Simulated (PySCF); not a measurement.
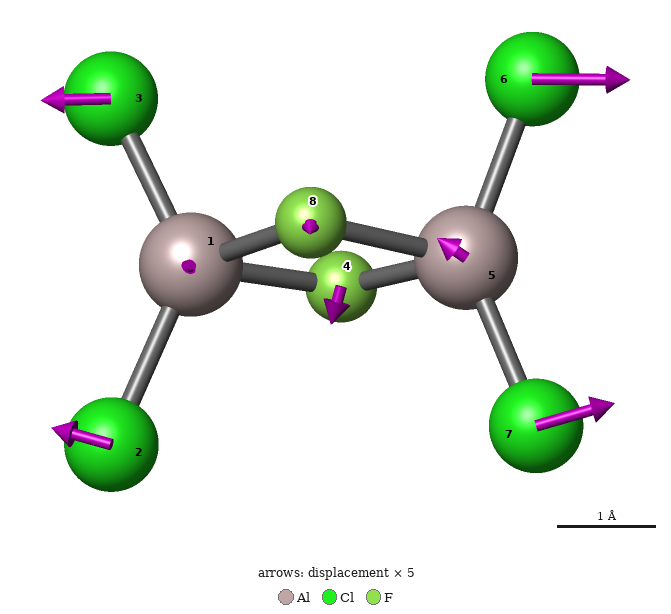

A relaxation of Al₂Cl₄F₂. The starting structure is drawn; purple arrows show the displacements, 5 times their true length. The two geometries are superimposed by the best rigid fit.

The picture is a ball-and-stick view, seen at a tilt.

The start comes from GFN2-xTB. Its atoms were then displaced at random by about 0.03 Å.

Method: PBE0-D3(BJ)/def2-SVP geometry optimisation, gas phase (PySCF 2.14.0, density-fitted response routines). 

Q: What did the optimiser do to the structure, and how much energy did it gain?

A: After 10 geometry steps the energy has fallen by 31.4 kJ/mol. The atom that moves furthest after the best rigid fit is Cl6 (0.20 Å). Largest moves by element: Cl 0.20 Å, F 0.08 Å, Al 0.07 Å. Among the contacts that change: Al5–Cl7 1.989 → 2.072 Å, Al1–Cl3 2.014 → 2.073 Å, Al5–F8 1.882 → 1.826 Å, Al1–F8 1.794 → 1.824 Å. Bond angles that change, for instance: Cl6–Al5–Cl7 138.4° → 125.5°, F4–Al5–Cl6 103.2° → 110.8°, Cl2–Al1–Cl3 132.1° → 125.5°.

Cost: the PBE0-D3(BJ)/def2-SVP geometry optimisation behind this (8 atoms in its input) took 1.9 min (wall time) on one thread of Arm Neoverse V1, with a peak memory of 0.57 GiB. The host was shared, so the time is rough.
